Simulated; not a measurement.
## Run report: Zn$_{30}$CaS$_{32}$, geometry relaxation (part 1 of 2)

- system: Zn$_{30}$CaS$_{32}$ (defect cell, 63 atoms in the cell)
- method: DFT, PBEsol, PAW, plane waves

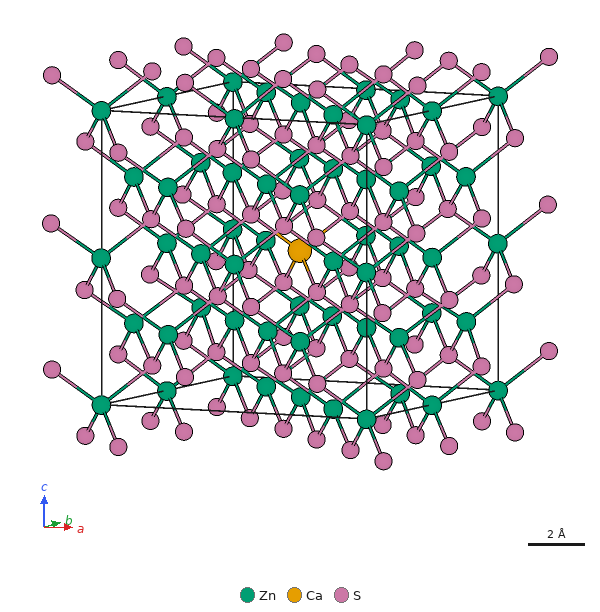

The structure as given in the input (ball-and-stick view of the cell of the calculation, seen at an oblique angle; bonded neighbours outside the cell are drawn too). Near neighbours in the crystal (not all of them lie inside the picture): Zn has 4 S at 2.23 to 2.43 Å; Ca has 4 S at 2.30 to 2.35 Å; S has 3 Zn at 2.28 to 2.37 Å; S has 4 Zn at 2.23 to 2.43 Å; S has 1 Ca at 2.30 to 2.35 Å and 3 Zn at 2.27 to 2.36 Å.

## The input
```yaml
crystal:
  lattice:
    - [10.712536, 0.000000, 0.000000]
    - [0.000000, 10.712536, 0.000000]
    - [0.000000, 0.000000, 10.712536]
  atoms:
    - { symbol: Zn, position: [0.998768, 0.000620, 0.998236] }
    - { symbol: Zn, position: [0.997545, 0.000492, 0.497378] }
    - { symbol: Zn, position: [0.998567, 0.499202, 0.997215] }
    - { symbol: Zn, position: [0.000136, 0.496344, 0.499829] }
    - { symbol: Zn, position: [0.499552, 0.002452, 0.995012] }
    - { symbol: Zn, position: [0.502397, 0.996575, 0.500901] }
    - { symbol: Zn, position: [0.501654, 0.502020, 0.001235] }
    - { symbol: Zn, position: [0.250658, 0.249441, 0.499776] }
    - { symbol: Zn, position: [0.249586, 0.748335, 0.999967] }
    - { symbol: Zn, position: [0.249843, 0.744847, 0.496613] }
    - { symbol: Zn, position: [0.748398, 0.251661, 0.996458] }
    - { symbol: Zn, position: [0.750019, 0.250075, 0.498831] }
    - { symbol: Zn, position: [0.752262, 0.752668, 0.999796] }
    - { symbol: Zn, position: [0.749919, 0.749270, 0.501911] }
    - { symbol: Zn, position: [0.249660, 0.002746, 0.249298] }
    - { symbol: Zn, position: [0.250645, 0.998583, 0.750534] }
    - { symbol: Zn, position: [0.252423, 0.501367, 0.249131] }
    - { symbol: Zn, position: [0.246290, 0.497592, 0.751378] }
    - { symbol: Zn, position: [0.749269, 0.999509, 0.249904] }
    - { symbol: Zn, position: [0.748293, 0.997053, 0.749092] }
    - { symbol: Zn, position: [0.749221, 0.503114, 0.248339] }
    - { symbol: Zn, position: [0.749299, 0.499986, 0.752717] }
    - { symbol: Zn, position: [0.996586, 0.252127, 0.251019] }
    - { symbol: Zn, position: [0.997953, 0.249379, 0.749154] }
    - { symbol: Zn, position: [0.001418, 0.753923, 0.255951] }
    - { symbol: Zn, position: [0.002811, 0.748281, 0.749493] }
    - { symbol: Zn, position: [0.500955, 0.253687, 0.248790] }
    - { symbol: Zn, position: [0.498819, 0.249554, 0.748887] }
    - { symbol: Zn, position: [0.498885, 0.747486, 0.252057] }
    - { symbol: Zn, position: [0.501826, 0.749567, 0.752243] }
    - { symbol: Ca, position: [0.499380, 0.500291, 0.498348] }
    - { symbol: S, position: [0.127255, 0.127899, 0.126308] }
    - { symbol: S, position: [0.125177, 0.123732, 0.624242] }
    - { symbol: S, position: [0.121810, 0.626555, 0.122979] }
    - { symbol: S, position: [0.123321, 0.626230, 0.625820] }
    - { symbol: S, position: [0.622604, 0.124517, 0.124418] }
    - { symbol: S, position: [0.626764, 0.123315, 0.625685] }
    - { symbol: S, position: [0.624018, 0.625202, 0.124528] }
    - { symbol: S, position: [0.627720, 0.622492, 0.626898] }
    - { symbol: S, position: [0.376621, 0.375304, 0.122724] }
    - { symbol: S, position: [0.376684, 0.376455, 0.627692] }
    - { symbol: S, position: [0.374988, 0.877093, 0.123990] }
    - { symbol: S, position: [0.378434, 0.876746, 0.628253] }
    - { symbol: S, position: [0.875898, 0.376440, 0.128152] }
    - { symbol: S, position: [0.876000, 0.375922, 0.626242] }
    - { symbol: S, position: [0.874794, 0.875275, 0.125435] }
    - { symbol: S, position: [0.873636, 0.869915, 0.622458] }
    - { symbol: S, position: [0.375719, 0.125039, 0.374547] }
    - { symbol: S, position: [0.374095, 0.125244, 0.874945] }
    - { symbol: S, position: [0.376323, 0.624853, 0.373345] }
    - { symbol: S, position: [0.376163, 0.624322, 0.875122] }
    - { symbol: S, position: [0.873444, 0.125286, 0.371267] }
    - { symbol: S, position: [0.876044, 0.125668, 0.875784] }
    - { symbol: S, position: [0.872479, 0.624776, 0.375038] }
    - { symbol: S, position: [0.875180, 0.622670, 0.877632] }
    - { symbol: S, position: [0.124103, 0.376731, 0.373430] }
    - { symbol: S, position: [0.123983, 0.375773, 0.877175] }
    - { symbol: S, position: [0.121496, 0.872823, 0.377911] }
    - { symbol: S, position: [0.123196, 0.878060, 0.874102] }
    - { symbol: S, position: [0.626042, 0.374608, 0.376379] }
    - { symbol: S, position: [0.624113, 0.375663, 0.875246] }
    - { symbol: S, position: [0.624145, 0.877718, 0.374469] }
    - { symbol: S, position: [0.626533, 0.873115, 0.875942] }
  symmetry: { detect: false }
kpoints:
  mp_grid: { grid: [1, 1, 1], shift: [0.25, 0.25, 0.25] }
hamiltonian:
  xc: pbesol
scf:
  occupations: { method: fermi_dirac, width: 0.01 }
relax:
  f_tol: 0.03
  max_steps: 80
  escape_saddle: false
  adjacent_minimum: "off"
output:
  forces: true
  eigenvalues: true
  populations: true
```

Hardware: 1 × NVIDIA H100 80GB HBM3, 4 threads of AMD EPYC, 65 GiB of memory available, shared host.

Launched with:
```bash
dft run in.yaml --threads 4 --pin off --max-ram 61750MiB --runs-dir r --events-out ev --progress --plain --backend cuda --devices 0, --max-vram 37GiB
```

## Log
```
Pseudopotentials: kind: paw
Functional definition: PBEsol
  exchange = pbesol_x
  correlation = pbesol_c
Crystal: 63 atoms, lattice volume = 1229.354 Å³
Basis set: ecut = 420 eV, 23871 PW (Γ), exchange–correlation on 144×144×144 points (8 copies of the dense FFT grid, shifted against one another)
Bands: 344, of which v1, the nominal top of the filled ones, is band 281 counted from 1 (280 counted from 0)
Symmetry: 1 space group operations
k-points: 1
Non-local potential: Zn, projectors of the file, l = 0: 2, l = 1: 2, l = 2: 3, l = 3: 1
Non-local potential: Ca, projectors of the file, l = 0: 3, l = 1: 2, l = 2: 2
Non-local potential: S, projectors of the file, l = 0: 2, l = 1: 2, l = 2: 2
PAW form: soft (Blöchl's): semilocal exchange-correlation on the pseudo side does not see the compensation charge
PAW frozen core: Zn, regenerated for the run's functional, and the local potential with it (the file was generated under x = pbe(κ = 0.804, μ = 0.2195149727645171), c = pbe(β = 0.06672455060314922))
PAW frozen core: Ca, regenerated for the run's functional, and the local potential with it (the file was generated under x = pbe(κ = 0.804, μ = 0.2195149727645171), c = pbe(β = 0.06672455060314922))
PAW frozen core: S, regenerated for the run's functional, and the local potential with it (the file was generated under x = pbe(κ = 0.804, μ = 0.2195149727645171), c = pbe(β = 0.06672455060314922))
PAW one-centre angular grid: Zn, 590 points (default); XC on 64 Gauss nodes
PAW one-centre angular grid: Ca, 110 points (default); XC on 64 Gauss nodes
PAW one-centre angular grid: S, 110 points (default); XC on 64 Gauss nodes
Initial density: superposition of atomic densities (neutral atoms: chi_scale 0, normalization atom), corrected by the library's trained network
Initial wavefunctions: pseudopotential atomic-orbital guess
Functional: x = pbesol(κ = 0.804, μ = 0.12345679012345678), c = pbesol(β = 0.046)
SCF iter   1: F=—  HF=-128585.615818 eV  |F-HF|=—  |Δ(HF+E_count)|=         —  Δρ=9.30e-3  dr2=3.02e0  ethr=1.77e-3  ⟨swp⟩=6.0  Hψ=1442  notcnv=0  defer=26
preconditioner: auto → LDOS  [metal: Δε(μ)=0.020 eV  Ē_g=10.660 eV  σ=0.010 eV  W_gap=0.45  n_scr=256 (ndim 8)  ℏωp=25.1 eV  f_vac=0.025  D(μ)=79.46/eV (n_scr^D=798)  β→1.0]
SCF iter   2: F=—  HF=-128585.506628 eV  |F-HF|=—  |Δ(HF+E_count)|=   1.09e-1  Δρ=9.75e-3  dr2=2.03e0  ethr=5.37e-4  ⟨swp⟩=2.0  Hψ=647  notcnv=0  defer=57
SCF iter   3: F=—  HF=-128585.359778 eV  |F-HF|=—  |Δ(HF+E_count)|=   1.47e-1  Δρ=6.44e-3  dr2=1.67e0  ethr=3.61e-4  ⟨swp⟩=2.0  Hψ=538  notcnv=0  defer=57
SCF iter   4: F=—  HF=-128585.312851 eV  |F-HF|=—  |Δ(HF+E_count)|=   4.69e-2  Δρ=5.74e-3  dr2=1.42e0  ethr=2.97e-4  ⟨swp⟩=2.0  Hψ=290  notcnv=0  defer=57
SCF iter   5: F=—  HF=-128585.227435 eV  |F-HF|=—  |Δ(HF+E_count)|=   8.54e-2  Δρ=4.49e-3  dr2=7.68e-1  ethr=2.53e-4  ⟨swp⟩=1.0  Hψ=396  notcnv=0  defer=57
SCF iter   6: F=—  HF=-128585.193575 eV  |F-HF|=—  |Δ(HF+E_count)|=   3.39e-2  Δρ=3.34e-3  dr2=4.24e-1  ethr=1.37e-4  ⟨swp⟩=2.0  Hψ=291  notcnv=0  defer=57
SCF iter   7: F=—  HF=-128585.180309 eV  |F-HF|=—  |Δ(HF+E_count)|=   1.33e-2  Δρ=2.81e-3  dr2=3.27e-1  ethr=7.55e-5  ⟨swp⟩=1.0  Hψ=287  notcnv=0  defer=57
SCF iter   8: F=—  HF=-128585.157561 eV  |F-HF|=—  |Δ(HF+E_count)|=   2.27e-2  Δρ=2.57e-3  dr2=3.27e-1  ethr=5.82e-5  ⟨swp⟩=2.0  Hψ=294  notcnv=0  defer=57
SCF iter   9: F=—  HF=-128585.141833 eV  |F-HF|=—  |Δ(HF+E_count)|=   1.57e-2  Δρ=1.45e-3  dr2=9.01e-2  ethr=5.81e-5  ⟨swp⟩=2.0  Hψ=288  notcnv=0  defer=57
SCF iter  10: F=—  HF=-128585.137906 eV  |F-HF|=—  |Δ(HF+E_count)|=   3.93e-3  Δρ=2.84e-3  dr2=3.22e-1  ethr=1.60e-5  ⟨swp⟩=2.0  Hψ=542  notcnv=0  defer=57  recentre
SCF iter  11: F=—  HF=-128585.129592 eV  |F-HF|=—  |Δ(HF+E_count)|=   8.31e-3  Δρ=8.32e-4  dr2=2.54e-2  ethr=1.60e-5  ⟨swp⟩=1.0  Hψ=396  notcnv=0  defer=57
SCF iter  12: F=—  HF=-128585.128131 eV  |F-HF|=—  |Δ(HF+E_count)|=   1.46e-3  Δρ=6.74e-4  dr2=1.64e-2  ethr=4.53e-6  ⟨swp⟩=2.0  Hψ=290  notcnv=0  defer=57
SCF iter  13: F=—  HF=-128585.130990 eV  |F-HF|=—  |Δ(HF+E_count)|=   2.86e-3  Δρ=4.87e-4  dr2=8.38e-3  ethr=2.92e-6  ⟨swp⟩=1.0  Hψ=287  notcnv=0  defer=57
SCF iter  14: F=—  HF=-128585.130436 eV  |F-HF|=—  |Δ(HF+E_count)|=   5.54e-4  Δρ=2.75e-4  dr2=2.48e-3  ethr=1.49e-6  ⟨swp⟩=2.0  Hψ=288  notcnv=0  defer=57
SCF iter  15: F=—  HF=-128585.130215 eV  |F-HF|=—  |Δ(HF+E_count)|=   2.21e-4  Δρ=1.53e-4  dr2=7.96e-4  ethr=4.41e-7  ⟨swp⟩=2.0  Hψ=288  notcnv=0  defer=57
SCF iter  16: F=—  HF=-128585.130150 eV  |F-HF|=—  |Δ(HF+E_count)|=   6.47e-5  Δρ=1.00e-4  dr2=2.90e-4  ethr=1.42e-7  ⟨swp⟩=2.0  Hψ=504  notcnv=0  defer=57
SCF iter  17: F=—  HF=-128585.130119 eV  |F-HF|=—  |Δ(HF+E_count)|=   3.10e-5  Δρ=7.21e-5  dr2=1.84e-4  ethr=5.16e-8  ⟨swp⟩=2.0  Hψ=529  notcnv=0  defer=57
SCF iter  18: F=—  HF=-128585.130095 eV  |F-HF|=—  |Δ(HF+E_count)|=   2.36e-5  Δρ=4.78e-5  dr2=9.40e-5  ethr=3.27e-8  ⟨swp⟩=3.0  Hψ=535  notcnv=0  defer=57
SCF iter  19: F=—  HF=-128585.130083 eV  |F-HF|=—  |Δ(HF+E_count)|=   1.20e-5  Δρ=2.75e-5  dr2=2.61e-5  ethr=1.67e-8  ⟨swp⟩=2.0  Hψ=534  notcnv=0  defer=57
SCF iter  20: F=-128585.130069 eV  HF=-128585.130082 eV  |F-HF|=1.28e-5  |Δ(HF+E_count)|=   1.86e-6  Δρ=2.14e-5  dr2=1.36e-5  ethr=4.00e-9  ⟨swp⟩=13.0  Hψ=1866  notcnv=0
relax step   1: F+E_penalty+E_count = -128585.13006873 eV  Δ(F+E_penalty+E_count) = +0.000e0 eV  max|allowed force component| = 2.189e0 eV/Å  Δτ_max = 0.0000 Å  (20 SCF iters, dr2 threshold 2.25e-5 eV, accepted)
Initial density: handed on by an earlier stage of this run
Initial wavefunctions: those handed on with the density
preconditioner: auto → LDOS  [metal: Δε(μ)=0.009 eV  Ē_g=10.722 eV  σ=0.010 eV  W_gap=0.23  n_scr=256 (ndim 8)  ℏωp=25.1 eV  f_vac=0.016  D(μ)=94.94/eV (n_scr^D=1044)  β→1.0]
relax step   2: F+E_penalty+E_count = -128586.98313235 eV  Δ(F+E_penalty+E_count) = -1.853e0 eV  max|allowed force component| = 6.037e-1 eV/Å  Δτ_max = 0.1967 Å  (12 SCF iters, dr2 threshold 1.00e-4 eV, accepted)
preconditioner: auto → LDOS  [metal: Δε(μ)=0.010 eV  Ē_g=10.703 eV  σ=0.010 eV  W_gap=0.24  n_scr=256 (ndim 8)  ℏωp=25.1 eV  f_vac=0.016  D(μ)=94.46/eV (n_scr^D=1044)  β→1.0]
relax step   3: F+E_penalty+E_count = -128587.22151259 eV  Δ(F+E_penalty+E_count) = -2.384e-1 eV  max|allowed force component| = 4.649e-1 eV/Å  Δτ_max = 0.2000 Å  (14 SCF iters, dr2 threshold 2.28e-5 eV, accepted)
preconditioner: auto → LDOS  [metal: Δε(μ)=0.005 eV  Ē_g=10.698 eV  σ=0.010 eV  W_gap=0.13  n_scr=256 (ndim 8)  ℏωp=25.1 eV  f_vac=0.016  D(μ)=98.28/eV (n_scr^D=1188)  β→1.0]
relax step   4: F+E_penalty+E_count = -128587.31679247 eV  Δ(F+E_penalty+E_count) = -9.528e-2 eV  max|allowed force component| = 1.616e-1 eV/Å  Δτ_max = 0.1540 Å  (13 SCF iters, dr2 threshold 1.64e-5 eV, accepted)
preconditioner: auto → LDOS  [metal: Δε(μ)=0.000 eV  Ē_g=10.699 eV  σ=0.010 eV  W_gap=0.01  n_scr=256 (ndim 8)  ℏωp=25.1 eV  f_vac=0.016  D(μ)=99.99/eV (n_scr^D=1188)  β→1.0]
SCF iter   6: F=—  HF=-128587.335498 eV  |F-HF|=—  |Δ(HF+E_count)|=   6.02e-5  Δρ=6.90e-5  dr2=1.65e-4  ethr=7.68e-8  ⟨swp⟩=2.0  Hψ=335  notcnv=0  defer=57
SCF iter   7: F=—  HF=-128587.335480 eV  |F-HF|=—  |Δ(HF+E_count)|=   1.83e-5  Δρ=4.63e-5  dr2=6.13e-5  ethr=2.94e-8  ⟨swp⟩=2.0  Hψ=568  notcnv=0  defer=57
SCF iter   8: F=—  HF=-128587.335478 eV  |F-HF|=—  |Δ(HF+E_count)|=   2.08e-6  Δρ=3.34e-5  dr2=3.89e-5  ethr=1.09e-8  ⟨swp⟩=2.0  Hψ=289  notcnv=0  defer=57
SCF iter   9: F=—  HF=-128587.335476 eV  |F-HF|=—  |Δ(HF+E_count)|=   1.68e-6  Δρ=2.81e-5  dr2=2.72e-5  ethr=6.91e-9  ⟨swp⟩=1.0  Hψ=287  notcnv=0  defer=57
SCF iter  10: F=—  HF=-128587.335474 eV  |F-HF|=—  |Δ(HF+E_count)|=   2.24e-6  Δρ=1.90e-5  dr2=1.57e-5  ethr=4.84e-9  ⟨swp⟩=2.0  Hψ=373  notcnv=0  defer=57
SCF iter  11: F=—  HF=-128587.335472 eV  |F-HF|=—  |Δ(HF+E_count)|=   1.47e-6  Δρ=1.28e-5  dr2=6.31e-6  ethr=2.80e-9  ⟨swp⟩=3.0  Hψ=537  notcnv=0  defer=57
SCF iter  12: F=-128587.335469 eV  HF=-128587.335472 eV  |F-HF|=2.73e-6  |Δ(HF+E_count)|=   5.67e-7  Δρ=9.47e-6  dr2=2.95e-6  ethr=5.62e-10  ⟨swp⟩=10.0  Hψ=1425  notcnv=0
SCF 5 converged in 12 iterations: F = -128587.335469 eV  dr2 = 2.95e-6
  greatest PAW one-centre occupation: 0.996 electrons in one spin orbital (limit 2), on the Ca atom at site 30 (counted from 0), in its partial waves of l = 0
relax step   5: F+E_penalty+E_count = -128587.33546889 eV  Δ(F+E_penalty+E_count) = -1.868e-2 eV  max|allowed force component| = 2.826e-2 eV/Å  Δτ_max = 0.0458 Å  (12 SCF iters, dr2 threshold 3.16e-6 eV, accepted)
iter 1 solved again at ethr=5.12e-10 eV; its pass at ethr=3.10e-3 eV (dr2=2.88e-6 eV) is discarded
SCF iter   1: F=—  HF=-128587.333573 eV  |F-HF|=—  |Δ(HF+E_count)|=         —  Δρ=9.48e-6  dr2=2.87e-6  ethr=5.12e-10  ⟨swp⟩=1.0  Hψ=800  notcnv=0
preconditioner: auto → LDOS  [metal: Δε(μ)=0.000 eV  Ē_g=10.693 eV  σ=0.010 eV  W_gap=0.01  n_scr=256 (ndim 8)  ℏωp=25.1 eV  f_vac=0.016  D(μ)=99.99/eV (n_scr^D=1188)  β→1.0]
SCF iter   2: F=—  HF=-128587.335472 eV  |F-HF|=—  |Δ(HF+E_count)|=   1.90e-3  Δρ=7.59e-6  dr2=2.10e-6  ethr=5.10e-10  ⟨swp⟩=2.0  Hψ=566  notcnv=0
SCF iter   3: F=—  HF=-128587.335471 eV  |F-HF|=—  |Δ(HF+E_count)|=   7.95e-8  Δρ=7.06e-6  dr2=1.81e-6  ethr=3.73e-10  ⟨swp⟩=2.0  Hψ=464  notcnv=0
SCF iter   4: F=—  HF=-128587.335471 eV  |F-HF|=—  |Δ(HF+E_count)|=   2.21e-7  Δρ=4.54e-6  dr2=7.47e-7  ethr=3.22e-10  ⟨swp⟩=2.0  Hψ=533  notcnv=0
SCF iter   5: F=—  HF=-128587.335471 eV  |F-HF|=—  |Δ(HF+E_count)|=   4.81e-8  Δρ=3.54e-6  dr2=5.08e-7  ethr=1.33e-10  ⟨swp⟩=1.0  Hψ=287  notcnv=0
SCF iter   6: F=—  HF=-128587.335471 eV  |F-HF|=—  |Δ(HF+E_count)|=   4.66e-8  Δρ=2.63e-6  dr2=1.99e-7  ethr=9.03e-11  ⟨swp⟩=2.0  Hψ=306  notcnv=0
SCF iter   7: F=—  HF=-128587.335471 eV  |F-HF|=—  |Δ(HF+E_count)|=   1.75e-8  Δρ=1.75e-6  dr2=1.01e-7  ethr=3.54e-11  ⟨swp⟩=3.0  Hψ=533  notcnv=0
SCF iter   8: F=-128587.335471 eV  HF=-128587.335471 eV  |F-HF|=5.24e-8  |Δ(HF+E_count)|=   2.02e-9  Δρ=1.41e-6  dr2=5.33e-8  ethr=1.78e-11  ⟨swp⟩=3.0  Hψ=882  notcnv=0
SCF 6 converged in 8 iterations: F = -128587.335471 eV  dr2 = 5.33e-8
relax step   6: F+E_penalty+E_count = -128587.33547105 eV  Δ(F+E_penalty+E_count) = -2.162e-6 eV  max|allowed force component| = 2.841e-2 eV/Å  Δτ_max = 0.0000 Å  (8 SCF iters, accepted)
```

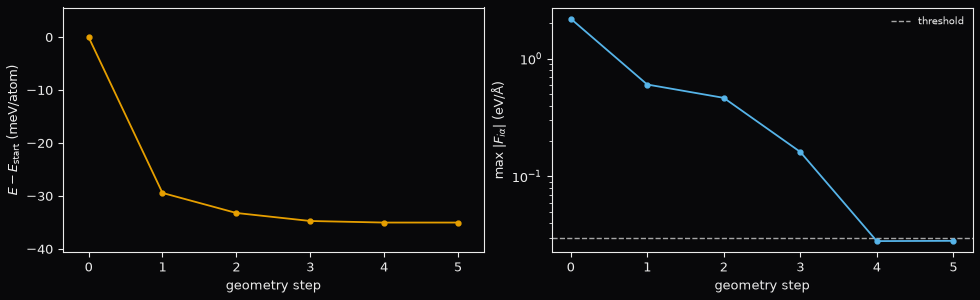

Progress of the relaxation, step by step (the first geometry is step 0 here and step 1 in the log).

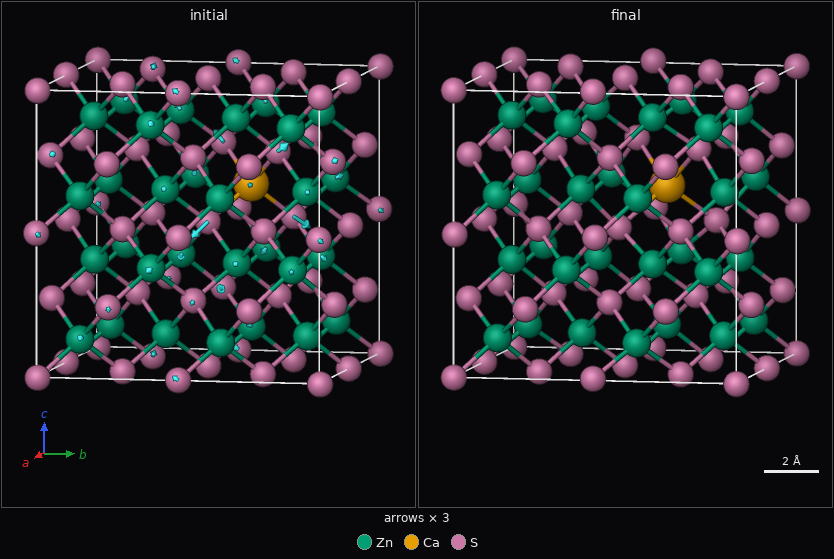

Before (left) and after (right) the relaxation, at one scale (ball-and-stick view of the cell of the calculation (origin shifted), seen slightly off an axis). The teal arrows give the displacements, magnified 3 times. The atom that moves furthest is S60 (0.33 Å). By element the largest moves are S 0.33 Å, Zn 0.14 Å, Ca 0.07 Å. The lattice vectors keep their values. Among the contacts that change: Ca31–S50 2.305 → 2.599 Å, Ca31–S60 2.315 → 2.597 Å, Ca31–S39 2.345 → 2.627 Å, Ca31–S41 2.325 → 2.603 Å. Among the angles that change: S34–Zn17–S50 110.3° → 100.3°, Zn10–S50–Zn17 108.4° → 118.1°, S50–Zn10–S58 111.5° → 101.9°. After 5 geometry steps the energy has fallen by 35.0 meV per atom. Largest force component: 2.2 eV/Å at the start, 0.028 eV/Å at the end. (Atoms are counted from 1 in the order of the input.)

Timing: the PBEsol relaxation behind this (63 atoms in its input) took 24 s (wall time) on one NVIDIA H100 GPU, with 4 threads of AMD EPYC 7R13. The machine was shared, and the program was a development build.
